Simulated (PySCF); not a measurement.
**C$_{3}$H$_{12}$O$_{2}$Si$_{3}$ (SMILES [SiH3]O[SiH](O[SiH3])C1CC1): density, localisation and related maps**

```xyz
20

Si   -1.8872    2.4115   -0.0212
O    -0.5506    1.7791   -0.7624
Si    0.3219    0.4683   -1.2686
O    -0.5938   -0.9064   -1.1340
Si   -1.7600   -1.7472   -0.3141
C     1.8250    0.2483   -0.2150
C     1.7199   -0.4853    1.1022
C     2.4173   -1.1325   -0.0447
H    -1.9383    3.8747   -0.3005
H    -1.8190    2.1937    1.4553
H    -3.1291    1.7653   -0.5454
H     0.6380    0.6668   -2.7058
H    -2.8134   -2.2022   -1.2657
H    -1.1420   -2.9343    0.3471
H    -2.3837   -0.8790    0.7327
H     2.5464    1.0733   -0.2359
H     0.7468   -0.8834    1.4074
H     2.3211   -0.1119    1.9353
H     3.5065   -1.2186   -0.0106
H     1.9153   -1.9689   -0.5406
```

Geometry: PBE0-D3(BJ)/def2-SVP.

Theory: PBE0/pcSseg-1, SCF density, gas phase, non-relativistic (PySCF 2.14.0).

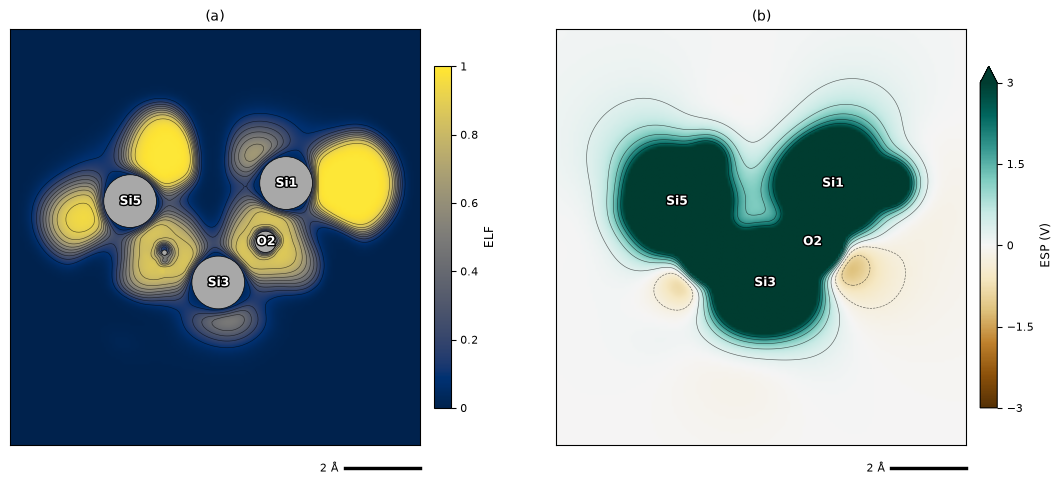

Figure 1. (a) ELF; (b) molecular electrostatic potential on the plane of atoms Si1, O2 and Si3. Grey discs cover the atomic cores in the ELF map.

Read the bonding off the picture.

Answer.
- Atoms in the plane: Si and O.
- Si–O (1.65 Å): the ELF peaks at about 0.85 between the atoms (a shared but strongly polarised pair).
- The ELF also peaks beside O2, away from the bonds: lone-pair regions.
- In this plane, outside the dense part of the molecule, the potential is most negative (−1.2 V) near O2.

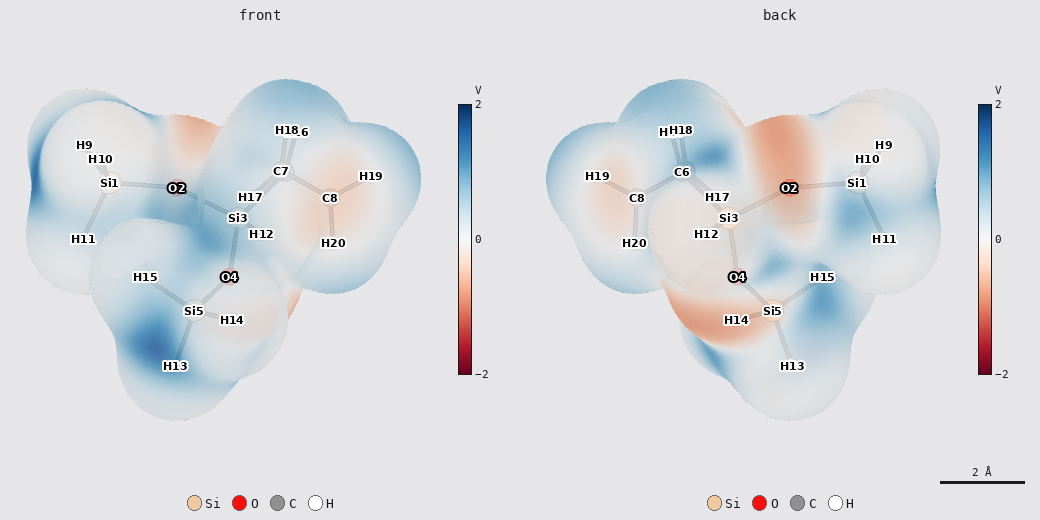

Figure 2. The molecular electrostatic potential painted on the density surface at 0.002 e/bohr³, seen from the front and from behind; red is negative and blue positive.

Where is the surface potential most negative and most positive?

Answer. The most negative region (about −0.8 V) lies over O2 and O4, the most positive (about +1.5 V) over Si1 and Si5.

Timing: the PBE0/pcSseg-1 NMR shielding run behind this (20 atoms in its input) needed 1.7 min of wall time on one thread of Arm Neoverse N1, with a peak memory of 1 GiB. The host was shared, so the time is rough.
